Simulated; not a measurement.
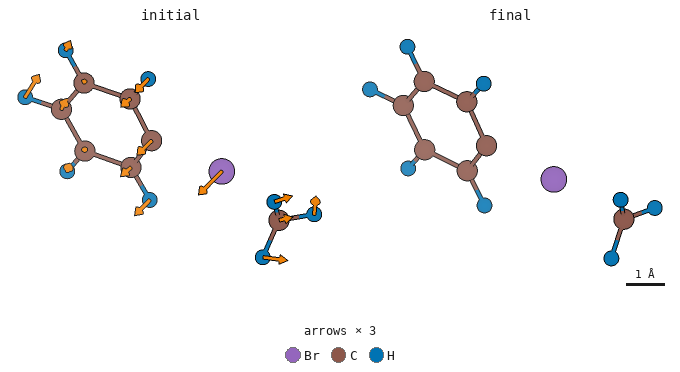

The structure of C7H8Br (multiplicity 2) before (left) and after (right) a constrained relaxation, at one scale. The orange arrows give the displacements, magnified 3 times.

The picture is a ball-and-stick view, seen from a free direction.

The reaction that was planned forms Br1–C8 and breaks Br1–C2 (atoms numbered from 1 in input order).

Theory: UKS PBE0-D4/def2-SVP. (held fixed: the distance between atoms 1 (Br) and 8 (C), the distance between atoms 1 (Br) and 2 (C), counting from 1; force threshold 0.08 eV/Å; at most 120 steps)

Summarise the run.

The optimiser took 5 steps. The Br atom moves most after the best rigid fit: 0.36 Å. By element the largest moves are Br 0.36 Å, H 0.32 Å, C 0.23 Å. Near-neighbour distances that change, for instance: C–H 1.073 → 1.092 Å, C–C 1.369 → 1.381 Å, C–C 1.385 → 1.395 Å.

The PBE0-D4/def2-SVP run behind this (16 atoms in its input) took 12 s of wall time on one NVIDIA H100 GPU, with 4 threads (processor not recorded). The GPU was shared with other jobs. The program was a development build.
